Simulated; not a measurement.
**Zn$_{12}$H$_{2}$O: nudged elastic band (part 2 of 2)**

The same run, continued: Zn$_{12}$H$_{2}$O (slab, 15 atoms in the cell); DFT PBE-D3(BJ), scalar-relativistic, plane waves, PAW, no spin polarisation; cutoff 420 eV, 5×5×1 k-mesh, Gaussian smearing of 0.05 eV. One setting was made poor on purpose. The input holds or restrains some coordinates. It belongs to a series of runs on one base structure; here: band between the two ends.

Geometry of the input (Å; fractional positions):
```
5.3200  0.0000  0.0000
2.6600  4.6073  0.0000
0.0000  0.0000  17.9370
Zn 0.0000  0.0000  0.0558
Zn 0.5000  0.0000  0.0558
Zn -0.0000  0.5000  0.0558
Zn 0.5000  0.5000  0.0558
Zn -0.1678  0.3339  0.1872
Zn 0.3335  0.3338  0.1870
Zn -0.1668  0.8335  0.1861
Zn 0.3340  0.8321  0.1874
Zn -0.0003  0.0003  0.3157
Zn 0.5000  0.0003  0.3155
Zn 0.0002  0.5002  0.3156
Zn 0.4998  0.4976  0.3262
O  0.5014  0.5494  0.4710
H  0.6871  0.5440  0.4714
H  0.3603  0.7559  0.4674
```

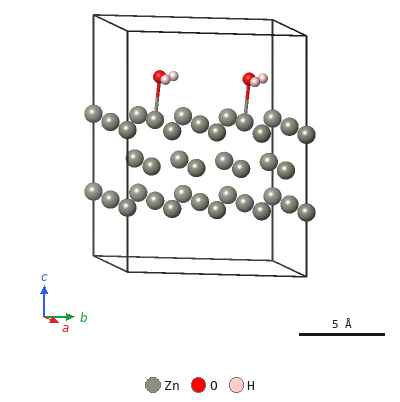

Figure 1. The input geometry (ball-and-stick view of the 1 × 2 repeat of the cell, with the vacuum cut short, seen slightly off an axis).

Output, continued
```
--- Forces (eV/Å), atoms counted from 1 ---
  atom   1  Zn    -0.01718524     0.01191459     0.04122270
  atom   2  Zn     0.02815774     0.09693683    -0.04341782
  atom   3  Zn     0.06488513    -0.03823756     0.04014833
  atom   4  Zn    -0.06777570    -0.07268975    -0.03751377
  atom   5  Zn    -0.00036002    -0.00061581    -0.00359714
  atom   6  Zn    -0.00062575     0.00150000    -0.00101717
  atom   7  Zn     0.00052532    -0.00149500    -0.00043358
  atom   8  Zn     0.00045840     0.00053255     0.00313883
  atom   9  Zn    -0.00097952     0.00094472     0.00036870
  atom  10  Zn    -0.00898750     0.00461555    -0.02071303
  atom  11  Zn     0.00045296    -0.00137241     0.00276448
  atom  12  Zn     0.00184522     0.00381081     0.01194153
  atom  13  O      0.00357017    -0.00817709    -0.00296561
  atom  14  H      0.00456044    -0.00293052     0.00397085
  atom  15  H     -0.00845627     0.00511177     0.00613450
  max |Σ_I F_I| component: 1.51e-4 eV/Å
--- Band table (eV; the first three rows and the last of 13) ---
  k-point 0: bands = ["-17.3719", "-7.7623", "-6.7584", "-6.2708", "-6.1015", "-6.0434", "-6.0394", "-6.0200", "-5.9850", "-5.8966", "-5.8951", "-5.8831", "-5.8503", "-5.7948", "-5.7484", "-5.6803", "-5.6565", "-5.5455", "-5.5304", "-5.4392", "-5.4063", "-5.3214", "-5.3131", "-5.2994", "-5.2805", "-5.2612", "-5.2000", "-5.1601", "-5.1407", "-5.1230", "-5.0933", "-5.0446", "-5.0063", "-4.9969", "-4.9866", "-4.9682", "-4.9139", "-4.8893", "-4.8709", "-4.8537", "-4.8311", "-4.7843", "-4.7797", "-4.7725", "-4.7402", "-4.7238", "-4.7068", "-4.6868", "-4.6685", "-4.6609", "-4.6587", "-4.6328", "-4.6313", "-4.6271", "-4.5130", "-4.5086", "-4.5049", "-4.4867", "-4.4814", "-4.4676", "-4.3892", "-4.3756", "-4.3625", "-4.0296", "-2.8731", "-1.5008", "-1.3663", "-0.9274", "-0.1994", "-0.0590", "-0.0439", "0.5652", "0.5943", "0.6417", "1.0091", "1.2101", "1.5952", "2.5299", "2.9494", "3.1281", "3.2058", "4.1988", "4.3114", "4.5601", "4.6354", "5.0659", "5.2317", "5.8891", "6.3152", "6.6863", "7.4431", "7.8479"]
  k-point 1: bands = ["-17.3703", "-7.4793", "-6.5635", "-6.1181", "-6.0570", "-5.9972", "-5.9447", "-5.9432", "-5.8867", "-5.8465", "-5.8291", "-5.8092", "-5.7957", "-5.7336", "-5.6921", "-5.6342", "-5.6100", "-5.5080", "-5.4983", "-5.4278", "-5.3986", "-5.3346", "-5.3297", "-5.2947", "-5.2701", "-5.2285", "-5.2113", "-5.2035", "-5.1548", "-5.1048", "-5.0820", "-5.0739", "-5.0662", "-5.0366", "-5.0175", "-5.0098", "-4.9418", "-4.9265", "-4.9090", "-4.8800", "-4.8654", "-4.8271", "-4.8085", "-4.7958", "-4.7697", "-4.7535", "-4.7250", "-4.7095", "-4.7033", "-4.6947", "-4.6855", "-4.6799", "-4.6439", "-4.6233", "-4.6027", "-4.5970", "-4.5828", "-4.5681", "-4.5434", "-4.5403", "-4.4820", "-4.4766", "-4.4478", "-3.8887", "-3.1252", "-2.3621", "-1.8018", "-1.1093", "-0.9438", "-0.8640", "-0.4415", "-0.1645", "0.7719", "1.0241", "1.6123", "1.7705", "2.0639", "2.8252", "3.6536", "3.7944", "3.9066", "4.1856", "4.2539", "5.1695", "5.5067", "6.0400", "6.2541", "6.3133", "6.6382", "6.7979", "7.3100", "7.6735"]
  k-point 2: bands = ["-17.3677", "-6.7074", "-6.1461", "-6.0404", "-5.9504", "-5.8168", "-5.7832", "-5.7231", "-5.7051", "-5.6938", "-5.6825", "-5.6736", "-5.6544", "-5.6028", "-5.5697", "-5.5313", "-5.4714", "-5.4461", "-5.4197", "-5.4096", "-5.3955", "-5.3783", "-5.3519", "-5.3379", "-5.3108", "-5.3018", "-5.2230", "-5.2067", "-5.1960", "-5.1595", "-5.1488", "-5.1132", "-5.0913", "-5.0616", "-5.0498", "-5.0292", "-5.0186", "-4.9926", "-4.9663", "-4.9428", "-4.9300", "-4.9221", "-4.9101", "-4.8938", "-4.8864", "-4.8618", "-4.8590", "-4.8343", "-4.8133", "-4.7994", "-4.7868", "-4.7607", "-4.7379", "-4.7288", "-4.7159", "-4.6817", "-4.6674", "-4.6561", "-4.6329", "-4.6252", "-4.5365", "-4.5333", "-4.4517", "-4.3225", "-3.7696", "-3.1754", "-2.3189", "-1.6453", "-1.3362", "-1.1958", "-0.5714", "-0.0717", "0.1588", "0.7166", "1.3793", "2.2761", "2.7730", "3.3689", "4.2818", "4.6759", "4.7573", "5.7701", "6.1160", "6.1986", "6.6804", "6.8487", "7.0959", "7.3089", "7.3808", "7.4781", "7.6758", "7.9693"]
  k-point 12: bands = ["-17.3682", "-6.4106", "-6.1690", "-5.9829", "-5.9517", "-5.7531", "-5.7185", "-5.6901", "-5.6762", "-5.6484", "-5.6352", "-5.5893", "-5.5645", "-5.5416", "-5.5059", "-5.5009", "-5.4904", "-5.4478", "-5.4272", "-5.4189", "-5.4012", "-5.3839", "-5.3678", "-5.3621", "-5.3387", "-5.2825", "-5.2726", "-5.2282", "-5.2185", "-5.1731", "-5.1500", "-5.1422", "-5.1319", "-5.1251", "-5.1059", "-5.0901", "-5.0602", "-5.0427", "-5.0248", "-4.9808", "-4.9639", "-4.9583", "-4.9290", "-4.9053", "-4.8790", "-4.8628", "-4.8515", "-4.8092", "-4.8017", "-4.7806", "-4.7743", "-4.7384", "-4.7287", "-4.7205", "-4.6893", "-4.6685", "-4.6614", "-4.6394", "-4.6193", "-4.5813", "-4.5705", "-4.5283", "-4.4883", "-4.1521", "-3.7098", "-3.3588", "-3.0177", "-2.4519", "-1.5887", "-1.0604", "-0.7794", "-0.3765", "0.8383", "0.9727", "1.5415", "2.7629", "2.9056", "3.8539", "4.0337", "4.3872", "4.9960", "5.3484", "5.3893", "5.9749", "6.4320", "7.2748", "7.5907", "7.7841", "7.9793", "8.0200", "8.2448", "8.4459"]
this run last wrote the band of iteration 17 to [file]; this run last wrote the band within `neb.f_tol` of iteration 16 to [file]
--- NEB band (4 images, 17 band iterations, 318 SCF iterations) ---
  forward barrier  = 1.104838 eV
  backward barrier = 0.246072 eV
  lagrangian_above_aufbau_ev (what the smearing adds, to first order; not taken off the barriers): saddle image -0.002288 eV, end points -0.005962 and -0.002444 eV
  climbing image's point = of an order that was not read
  energies are F+E_penalty+E_count in eV, relative to image 0
  image     s (Å)  Δ vs image 0  max|band force component| (eV/Å)
      0    0.0000      0.000000                                 —
      1    1.8113      0.082817                          3.239e-2
  *   2    3.6353      1.104838                          2.018e-2
      3    4.7790      0.858766                                 —
  climbing-image geometry (image 2):
  cell:  # Å, volume = 439.6456 Å³
    - [5.32, 0.0, 0.0]
    - [2.66, 4.607255, 0.0]
    - [0.0, 0.0, 17.93696]
  atoms:
    - { symbol: Zn, position: [0.0, 0.0, 0.05575080666666666] }
    - { symbol: Zn, position: [0.5, 0.0, 0.05575080666666666] }
    - { symbol: Zn, position: [-6.666666663157628e-9, 0.5000000133333333, 0.05575080666666666] }
    - { symbol: Zn, position: [0.49999999333333334, 0.5000000133333333, 0.05575080666666666] }
    - { symbol: Zn, position: [-0.17446244571637534, 0.33555542726608883, 0.18687214514823874] }
    - { symbol: Zn, position: [0.3378282248961058, 0.3311130150316729, 0.1904258844058815] }
    - { symbol: Zn, position: [-0.1745877063351004, 0.8394637854775446, 0.18675073905458162] }
    - { symbol: Zn, position: [0.3372625177249855, 0.8315027870448899, 0.18684474826338454] }
    - { symbol: Zn, position: [0.004822035479397005, -0.0018068659668027992, 0.3093904810456114] }
    - { symbol: Zn, position: [0.5038431063969102, -0.001353461032880715, 0.34015316752773284] }
    - { symbol: Zn, position: [-0.004526174658466553, 0.5027444757621672, 0.3085954996746609] }
    - { symbol: Zn, position: [0.5024363231476896, 0.4989870003671673, 0.3381211659430834] }
    - { symbol: O, position: [0.5258230399995352, 0.7355785973670687, 0.4251662311414278] }
    - { symbol: H, position: [0.5131603247516473, 0.2455480087294808, 0.3959618697295921] }
    - { symbol: H, position: [0.34942301600955233, 0.8228059770544852, 0.455125829927851] }
```

The last band as extended XYZ (Å, eV, eV/Å)
```
15
Lattice="5.3200 0.0000 0.0000 2.6600 4.6073 0.0000 0.0000 0.0000 17.9370" Properties=species:S:1:pos:R:3:forces:R:3 image=0 energy=-40430.27682
Zn    0.0000    0.0000    1.0000    0.0169   0.0061   0.0162
Zn    2.6600    0.0000    1.0000   -0.0155   0.0022   0.0201
Zn    1.3300    2.3036    1.0000   -0.0045  -0.0114   0.0183
Zn    3.9900    2.3036    1.0000    0.0025   0.0037  -0.0545
Zn   -0.0044    1.5382    3.3579   -0.0019   0.0017  -0.0027
Zn    2.6620    1.5379    3.3542    0.0020   0.0022  -0.0042
Zn    1.3301    3.8404    3.3386    0.0002  -0.0010  -0.0010
Zn    3.9902    3.8336    3.3608   -0.0005  -0.0031  -0.0024
Zn   -0.0007    0.0013    5.6633    0.0009  -0.0023   0.0047
Zn    2.6607    0.0012    5.6590   -0.0007  -0.0051   0.0041
Zn    1.3317    2.3044    5.6601   -0.0031   0.0028   0.0042
Zn    3.9825    2.2925    5.8517    0.0027   0.0041  -0.0030
O     4.1290    2.5311    8.4482   -0.0048   0.0249  -0.0015
H     5.1027    2.5064    8.4549    0.0020  -0.0004  -0.0011
H     3.9275    3.4828    8.3840    0.0038  -0.0244   0.0027
15
Lattice="5.3200 0.0000 0.0000 2.6600 4.6073 0.0000 0.0000 0.0000 17.9370" Properties=species:S:1:pos:R:3:forces:R:3 image=1 energy=-40430.19400
Zn    0.0000    0.0000    1.0000    0.0364   0.0157  -0.0251
Zn    2.6600    0.0000    1.0000    0.0022   0.0149  -0.0533
Zn    1.3300    2.3036    1.0000    0.0189  -0.0004  -0.0191
Zn    3.9900    2.3036    1.0000    0.0142   0.0135  -0.0095
Zn    0.0246    1.5519    3.3201    0.0108   0.0029  -0.0079
Zn    2.6881    1.5498    3.3222    0.0019   0.0070  -0.0200
Zn    1.3536    3.8566    3.3055    0.0096  -0.0011  -0.0097
Zn    4.0190    3.8527    3.3267    0.0013   0.0047  -0.0033
Zn    0.0498    0.0319    5.5975    0.0016   0.0110   0.0096
Zn    2.7191    0.0455    5.6584    0.0083   0.0157  -0.0986
Zn    1.3920    2.3335    5.6056    0.0157   0.0047   0.0144
Zn    4.0693    2.3460    5.6580    0.0117   0.0092  -0.0852
O     4.2526    2.5288    8.1343   -0.0934  -0.1819   0.1069
H     3.5431    1.8598    8.0365    0.0253   0.1571   0.1950
H     3.7829    3.3810    8.2026   -0.0645  -0.0729   0.0058
15
Lattice="5.3200 0.0000 0.0000 2.6600 4.6073 0.0000 0.0000 0.0000 17.9370" Properties=species:S:1:pos:R:3:forces:R:3 image=2 energy=-40429.17198
Zn    0.0000    0.0000    1.0000   -0.0172   0.0119   0.0412
Zn    2.6600    0.0000    1.0000    0.0282   0.0969  -0.0434
Zn    1.3300    2.3036    1.0000    0.0649  -0.0382   0.0401
Zn    3.9900    2.3036    1.0000   -0.0678  -0.0727  -0.0375
Zn   -0.0356    1.5460    3.3519   -0.0004  -0.0006  -0.0036
Zn    2.6780    1.5255    3.4157   -0.0006   0.0015  -0.0010
Zn    1.3042    3.8676    3.3497    0.0005  -0.0015  -0.0004
Zn    4.0060    3.8309    3.3514    0.0005   0.0005   0.0031
Zn    0.0208   -0.0083    5.5495   -0.0010   0.0009   0.0004
Zn    2.6768   -0.0062    6.1013   -0.0090   0.0046  -0.0207
Zn    1.3132    2.3163    5.5353    0.0005  -0.0014   0.0028
Zn    4.0003    2.2990    6.0649    0.0018   0.0038   0.0119
O     4.7540    3.3890    7.6262    0.0036  -0.0082  -0.0030
H     3.3832    1.1313    7.1024    0.0046  -0.0029   0.0040
H     4.0476    3.7909    8.1636   -0.0085   0.0051   0.0061
15
Lattice="5.3200 0.0000 0.0000 2.6600 4.6073 0.0000 0.0000 0.0000 17.9370" Properties=species:S:1:pos:R:3:forces:R:3 image=3 energy=-40429.41805
Zn    0.0000    0.0000    1.0000    0.1761  -0.1062   0.0834
Zn    2.6600    0.0000    1.0000   -0.1712   0.0957  -0.0087
Zn    1.3300    2.3036    1.0000    0.1654  -0.0918  -0.0403
Zn    3.9900    2.3036    1.0000   -0.1734   0.1026  -0.0224
Zn   -0.0155    1.5502    3.2989   -0.0077  -0.0016  -0.0020
Zn    2.6777    1.5243    3.3728    0.0109  -0.0069  -0.0199
Zn    1.3103    3.8430    3.3045   -0.0007   0.0087  -0.0013
Zn    4.0083    3.8259    3.5135    0.0033  -0.0019  -0.0068
Zn   -0.0719    0.0398    5.5158   -0.0044   0.0023   0.0042
Zn    2.7131   -0.0405    6.0522   -0.0053   0.0084   0.0111
Zn    1.3168    2.3134    5.5525    0.0119  -0.0076   0.0032
Zn    4.0720    2.2477    6.1241   -0.0067   0.0072   0.0059
O     4.6453    3.4839    7.6267   -0.0260   0.0132   0.0050
H     2.4973    1.6360    6.7318    0.0050  -0.0103   0.0018
H     3.8934    3.9168    8.0738    0.0227  -0.0118  -0.0133
```

Summary

- outcome: converged under the restraints of the input
- highest image above the start: 1.105 eV
- highest image above the end: 0.246 eV
- electrons treated: 152
- wall time: 2.8 min (CPU time 10 min)
- peak memory: 2.1 GiB

Remarks

A deliberately poor setting: few images. Whether the highest image is a saddle point, and of what order, was not checked.

Hardware: 4 threads of AMD EPYC 9R45 (Zen 5). The host was shared, and the program was a development build.
